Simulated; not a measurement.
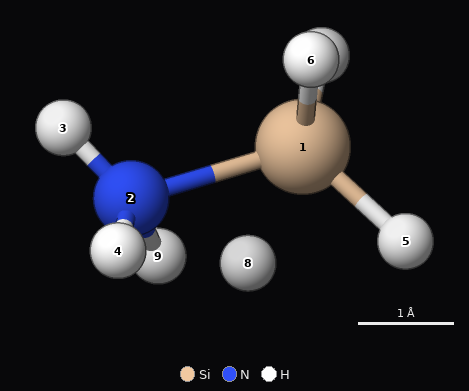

Figure 1. The starting structure (ball-and-stick view, seen at a tilt; atoms are numbered from 1 in the order of the input).

**Molecular dynamics, with input and output: SiNH$_{7}$ (part 1 of 3)**

The run: molecular dynamics of SiNH$_{7}$. Method and program: RKS PBE/6-31G*.

It belongs to a series of runs on one base structure; here: dynamics from the highest image of the converged band. Figures and captions count atoms from 1; the log counts them from 0 in places.

**Input**
```yaml
crystal:
  periodic: [false, false, false]
  atoms:
    - { symbol: Si, position_ang: [0.037236, -0.035121, 0.113449] }
    - { symbol: "N", position_ang: [0.172933, -0.304561, 2.010712] }
    - { symbol: H, position_ang: [-0.709257, -0.502984, 2.503818] }
    - { symbol: H, position_ang: [0.692051, 0.418928, 2.527929] }
    - { symbol: H, position_ang: [1.251244, 0.48663, -0.589823] }
    - { symbol: H, position_ang: [-0.82146, 1.224188, 0.239886] }
    - { symbol: H, position_ang: [-0.87365, -0.96116, -0.62989] }
    - { symbol: H, position_ang: [1.085922, -1.586925, 0.464503] }
    - { symbol: H, position_ang: [0.814182, -1.241194, 1.538919] }
basis:
  gaussian: { orbitals: "6-31G*" }
hamiltonian:
  xc: pbe
md:
  timestep: 0.5
  n_steps: 200
  ensemble: nve
  temperature: 300.0
  initial_velocities: maxwell_boltzmann
  seed: 10241
```

Run on 1 thread of Arm Neoverse V2, 24 GiB of memory available, shared host.

Launch command:
```bash
dft run input.yaml --threads 1 --pin off --max-ram 2048MiB --backend cpu --events-out ev --progress --plain --runs-dir out
```

**Log**
```
Engine: dft, aarch64-unknown-linux-gnu
Functional definition: PBE
  parameter kappa = 0.804
  parameter beta = 0.06672455060314922
  exchange = pbe_x(kappa = kappa, mu = beta*pi^2/3)
  correlation = pbe_c(beta = beta)
575 factors; integrals over basis functions are off by at most 5.9e-4 eV
mean field evaluation 1: about -9467.2749 eV, gradient 5.0e1 eV
mean field evaluation 2: about -9454.7229 eV, gradient 8.7e1 eV
mean field evaluation 4: about -9472.3095 eV, gradient 2.2e0 eV
mean field evaluation 8: about -9472.3276 eV, gradient 1.8e-2 eV
mean field -9472.32760306 eV, -348.1016188381 hartree, gradient 2.1e-5 eV, S^2 0.000000; 0 other end points of the search recorded, 0 dependent functions left out
the calculation of the forces begins
reference -9472.32763277 eV, -348.1016199300 hartree; 14, 14 occupied and 34, 34 virtual orbitals, 575 factors
md step     0: t =     0.00 fs  T =   300.0 K  F+E_penalty+E_count = -9472.32760306 eV  E_kin = 0.271446 eV  conserved = -9472.05615706 eV  (21 SCF iters)
these checks for a lower state are left out or cut short: starts, cluster_reference, orbital_swaps, neighbouring_geometries, increment
575 factors; integrals over basis functions are off by at most 5.9e-4 eV
mean field evaluation 16: about -9472.3239 eV, gradient 1.5e-3 eV
mean field -9472.32206399 eV, -348.1014152812 hartree, gradient 3.1e-5 eV, S^2 0.000000; 0 other end points of the search recorded, 0 dependent functions left out
the calculation of the forces begins
reference -9472.32209371 eV, -348.1014163734 hartree; 14, 14 occupied and 34, 34 virtual orbitals, 575 factors
md step     1: t =     0.50 fs  T =   293.9 K  F+E_penalty+E_count = -9472.32206399 eV  E_kin = 0.265918 eV  conserved = -9472.05614566 eV  (22 SCF iters)
[... from here on the SCF iterations and repeated set-up lines of each step are left out, up to the last step ...]
md step     2: t =     1.00 fs  T =   276.2 K  F+E_penalty+E_count = -9472.30591606 eV  E_kin = 0.249894 eV  conserved = -9472.05602162 eV  (22 SCF iters)
md step     3: t =     1.50 fs  T =   249.2 K  F+E_penalty+E_count = -9472.28127877 eV  E_kin = 0.225482 eV  conserved = -9472.05579656 eV  (22 SCF iters)
md step     4: t =     2.00 fs  T =   217.0 K  F+E_penalty+E_count = -9472.25182239 eV  E_kin = 0.196313 eV  conserved = -9472.05550901 eV  (22 SCF iters)
md step     5: t =     2.50 fs  T =   184.5 K  F+E_penalty+E_count = -9472.22214362 eV  E_kin = 0.166923 eV  conserved = -9472.05522013 eV  (22 SCF iters)
md step     6: t =     3.00 fs  T =   156.7 K  F+E_penalty+E_count = -9472.19680787 eV  E_kin = 0.141809 eV  conserved = -9472.05499853 eV  (20 SCF iters)
md step     7: t =     3.50 fs  T =   137.5 K  F+E_penalty+E_count = -9472.17929541 eV  E_kin = 0.124397 eV  conserved = -9472.05489810 eV  (20 SCF iters)
md step     8: t =     4.00 fs  T =   128.5 K  F+E_penalty+E_count = -9472.17118167 eV  E_kin = 0.116243 eV  conserved = -9472.05493850 eV  (20 SCF iters)
md step     9: t =     4.50 fs  T =   129.0 K  F+E_penalty+E_count = -9472.17184122 eV  E_kin = 0.116744 eV  conserved = -9472.05509770 eV  (20 SCF iters)
md step    10: t =     5.00 fs  T =   136.4 K  F+E_penalty+E_count = -9472.17878183 eV  E_kin = 0.123460 eV  conserved = -9472.05532166 eV  (20 SCF iters)
md step    11: t =     5.50 fs  T =   146.9 K  F+E_penalty+E_count = -9472.18846838 eV  E_kin = 0.132923 eV  conserved = -9472.05554502 eV  (22 SCF iters)
md step    12: t =     6.00 fs  T =   156.5 K  F+E_penalty+E_count = -9472.19732362 eV  E_kin = 0.141609 eV  conserved = -9472.05571433 eV  (22 SCF iters)
md step    13: t =     6.50 fs  T =   162.2 K  F+E_penalty+E_count = -9472.20256448 eV  E_kin = 0.146763 eV  conserved = -9472.05580154 eV  (22 SCF iters)
md step    14: t =     7.00 fs  T =   162.3 K  F+E_penalty+E_count = -9472.20265813 eV  E_kin = 0.146852 eV  conserved = -9472.05580595 eV  (22 SCF iters)
md step    15: t =     7.50 fs  T =   156.5 K  F+E_penalty+E_count = -9472.19735935 eV  E_kin = 0.141613 eV  conserved = -9472.05574653 eV  (22 SCF iters)
md step    16: t =     8.00 fs  T =   145.7 K  F+E_penalty+E_count = -9472.18744122 eV  E_kin = 0.131791 eV  conserved = -9472.05564989 eV  (22 SCF iters)
md step    17: t =     8.50 fs  T =   131.3 K  F+E_penalty+E_count = -9472.17429897 eV  E_kin = 0.118759 eV  conserved = -9472.05553970 eV  (20 SCF iters)
md step    18: t =     9.00 fs  T =   115.1 K  F+E_penalty+E_count = -9472.15958590 eV  E_kin = 0.104154 eV  conserved = -9472.05543146 eV  (20 SCF iters)
md step    19: t =     9.50 fs  T =    99.1 K  F+E_penalty+E_count = -9472.14496561 eV  E_kin = 0.089633 eV  conserved = -9472.05533242 eV  (23 SCF iters)
md step    20: t =    10.00 fs  T =    84.8 K  F+E_penalty+E_count = -9472.13198324 eV  E_kin = 0.076737 eV  conserved = -9472.05524609 eV  (20 SCF iters)
md step    21: t =    10.50 fs  T =    73.9 K  F+E_penalty+E_count = -9472.12200184 eV  E_kin = 0.066827 eV  conserved = -9472.05517478 eV  (20 SCF iters)
md step    22: t =    11.00 fs  T =    67.4 K  F+E_penalty+E_count = -9472.11614862 eV  E_kin = 0.061025 eV  conserved = -9472.05512393 eV  (20 SCF iters)
md step    23: t =    11.50 fs  T =    66.5 K  F+E_penalty+E_count = -9472.11522641 eV  E_kin = 0.060126 eV  conserved = -9472.05510078 eV  (19 SCF iters)
md step    24: t =    12.00 fs  T =    71.3 K  F+E_penalty+E_count = -9472.11959422 eV  E_kin = 0.064481 eV  conserved = -9472.05511341 eV  (19 SCF iters)
md step    25: t =    12.50 fs  T =    81.6 K  F+E_penalty+E_count = -9472.12904164 eV  E_kin = 0.073874 eV  conserved = -9472.05516750 eV  (19 SCF iters)
md step    26: t =    13.00 fs  T =    96.6 K  F+E_penalty+E_count = -9472.14270455 eV  E_kin = 0.087441 eV  conserved = -9472.05526398 eV  (19 SCF iters)
md step    27: t =    13.50 fs  T =   114.6 K  F+E_penalty+E_count = -9472.15906540 eV  E_kin = 0.103671 eV  conserved = -9472.05539479 eV  (20 SCF iters)
md step    28: t =    14.00 fs  T =   133.2 K  F+E_penalty+E_count = -9472.17608137 eV  E_kin = 0.120537 eV  conserved = -9472.05554432 eV  (22 SCF iters)
md step    29: t =    14.50 fs  T =   150.0 K  F+E_penalty+E_count = -9472.19144755 eV  E_kin = 0.135759 eV  conserved = -9472.05568816 eV  (22 SCF iters)
md step    30: t =    15.00 fs  T =   162.7 K  F+E_penalty+E_count = -9472.20298783 eV  E_kin = 0.147191 eV  conserved = -9472.05579683 eV  (22 SCF iters)
md step    31: t =    15.50 fs  T =   169.4 K  F+E_penalty+E_count = -9472.20911814 eV  E_kin = 0.153277 eV  conserved = -9472.05584126 eV  (22 SCF iters)
md step    32: t =    16.00 fs  T =   169.6 K  F+E_penalty+E_count = -9472.20929017 eV  E_kin = 0.153489 eV  conserved = -9472.05580119 eV  (22 SCF iters)
md step    33: t =    16.50 fs  T =   164.2 K  F+E_penalty+E_count = -9472.20428894 eV  E_kin = 0.148615 eV  conserved = -9472.05567360 eV  (22 SCF iters)
md step    34: t =    17.00 fs  T =   155.6 K  F+E_penalty+E_count = -9472.19625571 eV  E_kin = 0.140778 eV  conserved = -9472.05547800 eV  (22 SCF iters)
md step    35: t =    17.50 fs  T =   147.1 K  F+E_penalty+E_count = -9472.18835512 eV  E_kin = 0.133098 eV  conserved = -9472.05525737 eV  (22 SCF iters)
md step    36: t =    18.00 fs  T =   142.6 K  F+E_penalty+E_count = -9472.18409775 eV  E_kin = 0.129030 eV  conserved = -9472.05506815 eV  (22 SCF iters)
md step    37: t =    18.50 fs  T =   145.3 K  F+E_penalty+E_count = -9472.18646873 eV  E_kin = 0.131506 eV  conserved = -9472.05496270 eV  (22 SCF iters)
md step    38: t =    19.00 fs  T =   157.1 K  F+E_penalty+E_count = -9472.19712384 eV  E_kin = 0.142152 eV  conserved = -9472.05497168 eV  (22 SCF iters)
md step    39: t =    19.50 fs  T =   177.8 K  F+E_penalty+E_count = -9472.21592873 eV  E_kin = 0.160837 eV  conserved = -9472.05509145 eV  (22 SCF iters)
md step    40: t =    20.00 fs  T =   205.3 K  F+E_penalty+E_count = -9472.24101835 eV  E_kin = 0.185733 eV  conserved = -9472.05528537 eV  (22 SCF iters)
md step    41: t =    20.50 fs  T =   236.4 K  F+E_penalty+E_count = -9472.26935618 eV  E_kin = 0.213858 eV  conserved = -9472.05549780 eV  (23 SCF iters)
md step    42: t =    21.00 fs  T =   267.4 K  F+E_penalty+E_count = -9472.29758813 eV  E_kin = 0.241916 eV  conserved = -9472.05567238 eV  (22 SCF iters)
md step    43: t =    21.50 fs  T =   295.2 K  F+E_penalty+E_count = -9472.32290819 eV  E_kin = 0.267138 eV  conserved = -9472.05577005 eV  (22 SCF iters)
md step    44: t =    22.00 fs  T =   318.2 K  F+E_penalty+E_count = -9472.34368643 eV  E_kin = 0.287912 eV  conserved = -9472.05577409 eV  (22 SCF iters)
md step    45: t =    22.50 fs  T =   336.0 K  F+E_penalty+E_count = -9472.35974872 eV  E_kin = 0.304058 eV  conserved = -9472.05569076 eV  (22 SCF iters)
md step    46: t =    23.00 fs  T =   350.1 K  F+E_penalty+E_count = -9472.37230858 eV  E_kin = 0.316765 eV  conserved = -9472.05554374 eV  (22 SCF iters)
md step    47: t =    23.50 fs  T =   362.8 K  F+E_penalty+E_count = -9472.38363211 eV  E_kin = 0.328264 eV  conserved = -9472.05536806 eV  (22 SCF iters)
md step    48: t =    24.00 fs  T =   377.2 K  F+E_penalty+E_count = -9472.39652635 eV  E_kin = 0.341320 eV  conserved = -9472.05520662 eV  (22 SCF iters)
md step    49: t =    24.50 fs  T =   396.3 K  F+E_penalty+E_count = -9472.41371308 eV  E_kin = 0.358605 eV  conserved = -9472.05510762 eV  (21 SCF iters)
md step    50: t =    25.00 fs  T =   422.2 K  F+E_penalty+E_count = -9472.43713603 eV  E_kin = 0.382017 eV  conserved = -9472.05511951 eV  (21 SCF iters)
md step    51: t =    25.50 fs  T =   455.4 K  F+E_penalty+E_count = -9472.46730172 eV  E_kin = 0.412031 eV  conserved = -9472.05527051 eV  (21 SCF iters)
md step    52: t =    26.00 fs  T =   494.5 K  F+E_penalty+E_count = -9472.50295828 eV  E_kin = 0.447431 eV  conserved = -9472.05552734 eV  (21 SCF iters)
md step    53: t =    26.50 fs  T =   537.1 K  F+E_penalty+E_count = -9472.54171393 eV  E_kin = 0.485969 eV  conserved = -9472.05574501 eV  (21 SCF iters)
md step    54: t =    27.00 fs  T =   581.9 K  F+E_penalty+E_count = -9472.58221792 eV  E_kin = 0.526534 eV  conserved = -9472.05568412 eV  (21 SCF iters)
md step    55: t =    27.50 fs  T =   632.4 K  F+E_penalty+E_count = -9472.62739785 eV  E_kin = 0.572180 eV  conserved = -9472.05521737 eV  (21 SCF iters)
md step    56: t =    28.00 fs  T =   697.4 K  F+E_penalty+E_count = -9472.68564773 eV  E_kin = 0.631000 eV  conserved = -9472.05464757 eV  (20 SCF iters)
md step    57: t =    28.50 fs  T =   786.0 K  F+E_penalty+E_count = -9472.76583246 eV  E_kin = 0.711192 eV  conserved = -9472.05464009 eV  (21 SCF iters)
md step    58: t =    29.00 fs  T =   897.7 K  F+E_penalty+E_count = -9472.86777574 eV  E_kin = 0.812278 eV  conserved = -9472.05549734 eV  (21 SCF iters)
md step    59: t =    29.50 fs  T =  1018.5 K  F+E_penalty+E_count = -9472.97827270 eV  E_kin = 0.921570 eV  conserved = -9472.05670252 eV  (21 SCF iters)
md step    60: t =    30.00 fs  T =  1128.5 K  F+E_penalty+E_count = -9473.07859920 eV  E_kin = 1.021113 eV  conserved = -9472.05748634 eV  (20 SCF iters)
md step    61: t =    30.50 fs  T =  1213.9 K  F+E_penalty+E_count = -9473.15588656 eV  E_kin = 1.098345 eV  conserved = -9472.05754170 eV  (21 SCF iters)
md step    62: t =    31.00 fs  T =  1272.3 K  F+E_penalty+E_count = -9473.20824860 eV  E_kin = 1.151205 eV  conserved = -9472.05704386 eV  (21 SCF iters)
md step    63: t =    31.50 fs  T =  1311.1 K  F+E_penalty+E_count = -9473.24265498 eV  E_kin = 1.186339 eV  conserved = -9472.05631558 eV  (22 SCF iters)
md step    64: t =    32.00 fs  T =  1342.2 K  F+E_penalty+E_count = -9473.27009193 eV  E_kin = 1.214471 eV  conserved = -9472.05562061 eV  (21 SCF iters)
md step    65: t =    32.50 fs  T =  1377.2 K  F+E_penalty+E_count = -9473.30128166 eV  E_kin = 1.246142 eV  conserved = -9472.05513989 eV  (21 SCF iters)
md step    66: t =    33.00 fs  T =  1424.2 K  F+E_penalty+E_count = -9473.34362907 eV  E_kin = 1.288622 eV  conserved = -9472.05500667 eV  (21 SCF iters)
md step    67: t =    33.50 fs  T =  1485.1 K  F+E_penalty+E_count = -9473.39906348 eV  E_kin = 1.343756 eV  conserved = -9472.05530751 eV  (21 SCF iters)
md step    68: t =    34.00 fs  T =  1554.8 K  F+E_penalty+E_count = -9473.46283908 eV  E_kin = 1.406824 eV  conserved = -9472.05601527 eV  (21 SCF iters)
md step    69: t =    34.50 fs  T =  1621.8 K  F+E_penalty+E_count = -9473.52431164 eV  E_kin = 1.467442 eV  conserved = -9472.05687010 eV  (21 SCF iters)
md step    70: t =    35.00 fs  T =  1673.3 K  F+E_penalty+E_count = -9473.57134986 eV  E_kin = 1.514029 eV  conserved = -9472.05732066 eV  (21 SCF iters)
md step    71: t =    35.50 fs  T =  1704.1 K  F+E_penalty+E_count = -9473.59873143 eV  E_kin = 1.541916 eV  conserved = -9472.05681522 eV  (21 SCF iters)
md step    72: t =    36.00 fs  T =  1724.0 K  F+E_penalty+E_count = -9473.61551879 eV  E_kin = 1.559948 eV  conserved = -9472.05557078 eV  (21 SCF iters)
md step    73: t =    36.50 fs  T =  1752.6 K  F+E_penalty+E_count = -9473.64061970 eV  E_kin = 1.585749 eV  conserved = -9472.05487057 eV  (22 SCF iters)
md step    74: t =    37.00 fs  T =  1799.8 K  F+E_penalty+E_count = -9473.68411074 eV  E_kin = 1.628466 eV  conserved = -9472.05564437 eV  (22 SCF iters)
md step    75: t =    37.50 fs  T =  1853.8 K  F+E_penalty+E_count = -9473.73445727 eV  E_kin = 1.677354 eV  conserved = -9472.05710285 eV  (21 SCF iters)
md step    76: t =    38.00 fs  T =  1891.7 K  F+E_penalty+E_count = -9473.76947661 eV  E_kin = 1.711612 eV  conserved = -9472.05786468 eV  (22 SCF iters)
md step    77: t =    38.50 fs  T =  1899.6 K  F+E_penalty+E_count = -9473.77635134 eV  E_kin = 1.718817 eV  conserved = -9472.05753438 eV  (22 SCF iters)
md step    78: t =    39.00 fs  T =  1881.1 K  F+E_penalty+E_count = -9473.75863554 eV  E_kin = 1.702048 eV  conserved = -9472.05658786 eV  (22 SCF iters)
md step    79: t =    39.50 fs  T =  1850.6 K  F+E_penalty+E_count = -9473.73006148 eV  E_kin = 1.674457 eV  conserved = -9472.05560400 eV  (22 SCF iters)
md step    80: t =    40.00 fs  T =  1824.5 K  F+E_penalty+E_count = -9473.70573015 eV  E_kin = 1.650806 eV  conserved = -9472.05492385 eV  (22 SCF iters)
md step    81: t =    40.50 fs  T =  1814.4 K  F+E_penalty+E_count = -9473.69638011 eV  E_kin = 1.641695 eV  conserved = -9472.05468509 eV  (22 SCF iters)
md step    82: t =    41.00 fs  T =  1824.6 K  F+E_penalty+E_count = -9473.70583933 eV  E_kin = 1.650917 eV  conserved = -9472.05492249 eV  (22 SCF iters)
md step    83: t =    41.50 fs  T =  1851.0 K  F+E_penalty+E_count = -9473.73039169 eV  E_kin = 1.674803 eV  conserved = -9472.05558910 eV  (22 SCF iters)
md step    84: t =    42.00 fs  T =  1882.4 K  F+E_penalty+E_count = -9473.75974152 eV  E_kin = 1.703256 eV  conserved = -9472.05648549 eV  (23 SCF iters)
md step    85: t =    42.50 fs  T =  1904.7 K  F+E_penalty+E_count = -9473.78057655 eV  E_kin = 1.723422 eV  conserved = -9472.05715496 eV  (21 SCF iters)
md step    86: t =    43.00 fs  T =  1908.6 K  F+E_penalty+E_count = -9473.78390663 eV  E_kin = 1.726927 eV  conserved = -9472.05697964 eV  (21 SCF iters)
md step    87: t =    43.50 fs  T =  1898.9 K  F+E_penalty+E_count = -9473.77395071 eV  E_kin = 1.718155 eV  conserved = -9472.05579547 eV  (21 SCF iters)
md step    88: t =    44.00 fs  T =  1895.0 K  F+E_penalty+E_count = -9473.76925782 eV  E_kin = 1.714651 eV  conserved = -9472.05460719 eV  (22 SCF iters)
md step    89: t =    44.50 fs  T =  1914.7 K  F+E_penalty+E_count = -9473.78728980 eV  E_kin = 1.732452 eV  conserved = -9472.05483786 eV  (22 SCF iters)
md step    90: t =    45.00 fs  T =  1954.1 K  F+E_penalty+E_count = -9473.82448582 eV  E_kin = 1.768097 eV  conserved = -9472.05638856 eV  (22 SCF iters)
md step    91: t =    45.50 fs  T =  1989.3 K  F+E_penalty+E_count = -9473.85769469 eV  E_kin = 1.799948 eV  conserved = -9472.05774708 eV  (22 SCF iters)
md step    92: t =    46.00 fs  T =  1997.7 K  F+E_penalty+E_count = -9473.86552865 eV  E_kin = 1.807575 eV  conserved = -9472.05795390 eV  (21 SCF iters)
md step    93: t =    46.50 fs  T =  1974.0 K  F+E_penalty+E_count = -9473.84328357 eV  E_kin = 1.786070 eV  conserved = -9472.05721402 eV  (21 SCF iters)
md step    94: t =    47.00 fs  T =  1928.6 K  F+E_penalty+E_count = -9473.80118413 eV  E_kin = 1.745035 eV  conserved = -9472.05614944 eV  (21 SCF iters)
md step    95: t =    47.50 fs  T =  1878.9 K  F+E_penalty+E_count = -9473.75532992 eV  E_kin = 1.700103 eV  conserved = -9472.05522737 eV  (21 SCF iters)
md step    96: t =    48.00 fs  T =  1840.6 K  F+E_penalty+E_count = -9473.72013269 eV  E_kin = 1.665445 eV  conserved = -9472.05468803 eV  (21 SCF iters)
md step    97: t =    48.50 fs  T =  1823.0 K  F+E_penalty+E_count = -9473.70410604 eV  E_kin = 1.649464 eV  conserved = -9472.05464208 eV  (21 SCF iters)
md step    98: t =    49.00 fs  T =  1826.7 K  F+E_penalty+E_count = -9473.70793627 eV  E_kin = 1.652821 eV  conserved = -9472.05511540 eV  (21 SCF iters)
md step    99: t =    49.50 fs  T =  1843.7 K  F+E_penalty+E_count = -9473.72422876 eV  E_kin = 1.668235 eV  conserved = -9472.05599357 eV  (21 SCF iters)
md step   100: t =    50.00 fs  T =  1859.8 K  F+E_penalty+E_count = -9473.73971448 eV  E_kin = 1.682808 eV  conserved = -9472.05690619 eV  (21 SCF iters)
md step   101: t =    50.50 fs  T =  1861.4 K  F+E_penalty+E_count = -9473.74141549 eV  E_kin = 1.684203 eV  conserved = -9472.05721235 eV  (21 SCF iters)
md step   102: t =    51.00 fs  T =  1845.5 K  F+E_penalty+E_count = -9473.72627332 eV  E_kin = 1.669842 eV  conserved = -9472.05643104 eV  (21 SCF iters)
md step   103: t =    51.50 fs  T =  1826.0 K  F+E_penalty+E_count = -9473.70724566 eV  E_kin = 1.652163 eV  conserved = -9472.05508310 eV  (22 SCF iters)
md step   104: t =    52.00 fs  T =  1823.4 K  F+E_penalty+E_count = -9473.70449050 eV  E_kin = 1.649841 eV  conserved = -9472.05464952 eV  (22 SCF iters)
md step   105: t =    52.50 fs  T =  1843.9 K  F+E_penalty+E_count = -9473.72416473 eV  E_kin = 1.668411 eV  conserved = -9472.05575329 eV  (22 SCF iters)
md step   106: t =    53.00 fs  T =  1870.7 K  F+E_penalty+E_count = -9473.74988166 eV  E_kin = 1.692660 eV  conserved = -9472.05722134 eV  (23 SCF iters)
md step   107: t =    53.50 fs  T =  1880.2 K  F+E_penalty+E_count = -9473.75900805 eV  E_kin = 1.701260 eV  conserved = -9472.05774831 eV  (21 SCF iters)
```

Timing: the PBE/6-31G* dynamics run behind this (9 atoms in its input) took 3.5 min (wall time) on one thread of Arm Neoverse V2. The machine was shared, and the program was a development build.
